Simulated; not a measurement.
AlClFH3O

```
atom    x (Å)    y (Å)    z (Å)
  Al   0.1637   0.0141   0.1422
   H   0.0311   0.7667   1.5375
  Cl   1.8133   0.4098  -1.1357
   F  -1.2723  -0.4591  -0.6479
   O   0.3651  -1.9014   0.7265
   H  -0.4572  -2.2628   0.3220
   H   0.2872  -2.0459   1.6910
```

These are results of an electronic-structure code, RKS PBE/def2-SVP, not measurements.

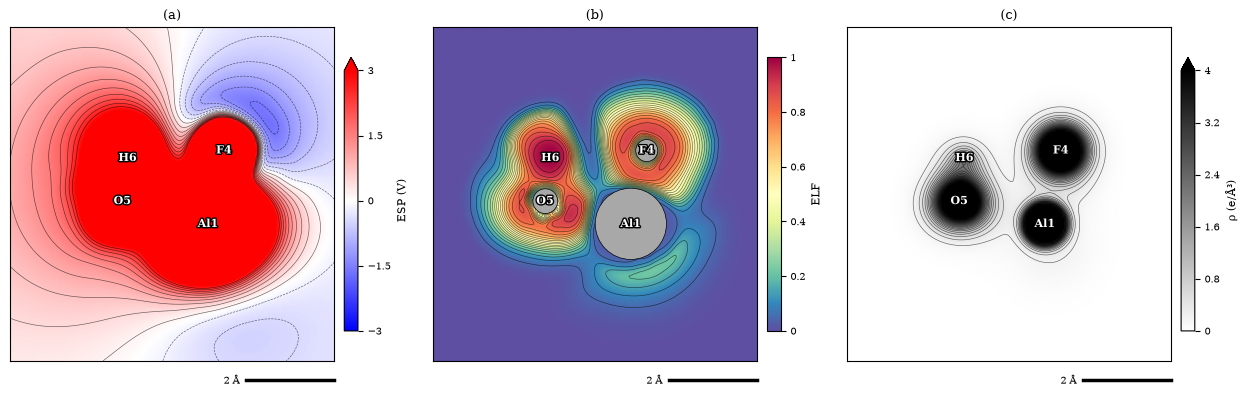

Figure 1. (a) molecular electrostatic potential; (b) ELF; (c) electron density on the plane of atoms Al1, O5 and H6. Grey discs cover the atomic cores in the ELF map.

Read the bonding off the picture.

Answer.
- The plane passes through Al, F, O and H nuclei.
- Al–F (1.71 Å): ρ is about 0.73 e/Å³ halfway; the ELF peaks at about 0.85 in the valence shell of F, 0.6 Å from its nucleus, and is about 0.30 at the midpoint.
- Al–O (2.01 Å): the density is about 0.41 e/Å³ at the midpoint; the ELF peaks at about 0.90 in the valence shell of O, 0.7 Å from its nucleus, and is about 0.45 at the midpoint.
- O–H (0.99 Å): the density is about 3.6 e/Å³ at the midpoint; the ELF climbs to about 1 towards the hydrogen, as it does in any bond to H: an ordinary covalent bond to hydrogen.
- The ELF also peaks beside F4, away from the bonds: lone-pair regions.
- In this plane, outside the dense part of the molecule, the potential is most negative (−1.7 V) near F4.

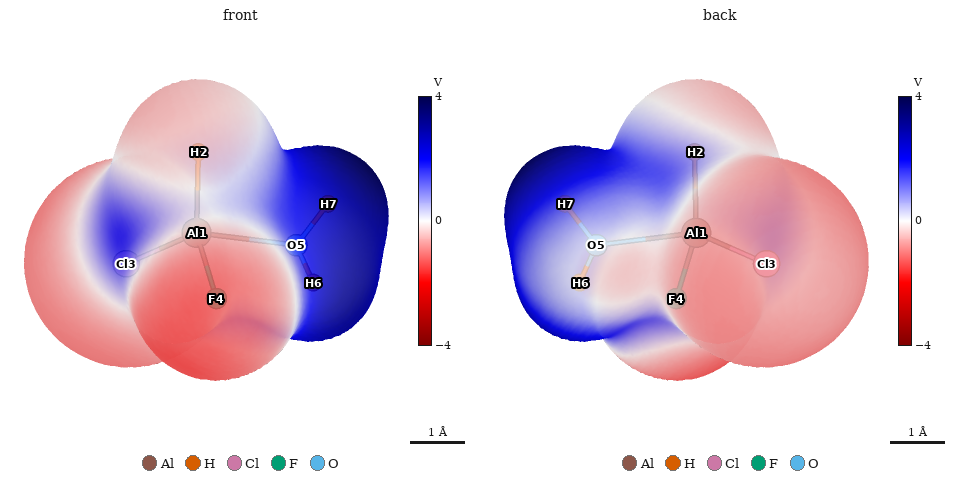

Figure 2. The molecular electrostatic potential painted on the density surface at 0.002 e/bohr³, seen from the front and from behind; red is negative and blue positive.

Where is the surface potential most negative and most positive?

Answer. The most negative region (about −1.4 V, or −32 kcal/mol for a unit charge) lies over F4, the most positive (about +3.8 V, or +88 kcal/mol for a unit charge) over H7.

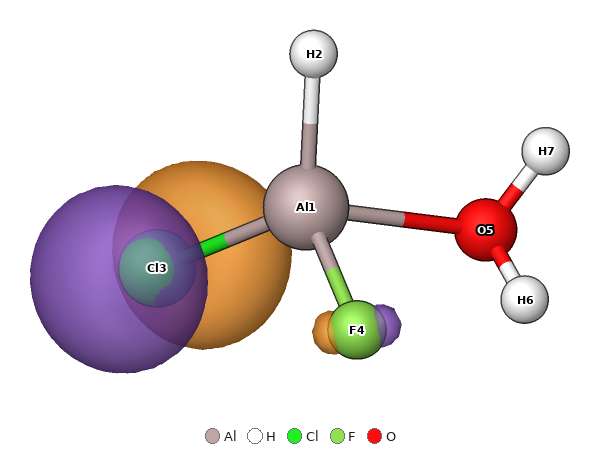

Figure 3. The HOMO−1 at ±0.2 Å⁻³ᐟ² (orange and purple are the two phases), seen across its widest extent.

What is the character of this orbital?

Answer. It lies mainly on Cl3 (about 90 %); largely a lone pair of Cl3. Its energy is −7.16 eV.

Time and hardware: the PBE/def2-SVP relaxation behind this (7 atoms in its input) needed 33 s (wall time) on one thread of Arm Neoverse V2, with a peak memory of 0.14 GiB. Command: `dft run input.yaml --threads 1 --pin off --max-ram 2048MiB --backend cpu --events-out ev --progress --plain --runs-dir out`. The host was shared, and the program was a development build.
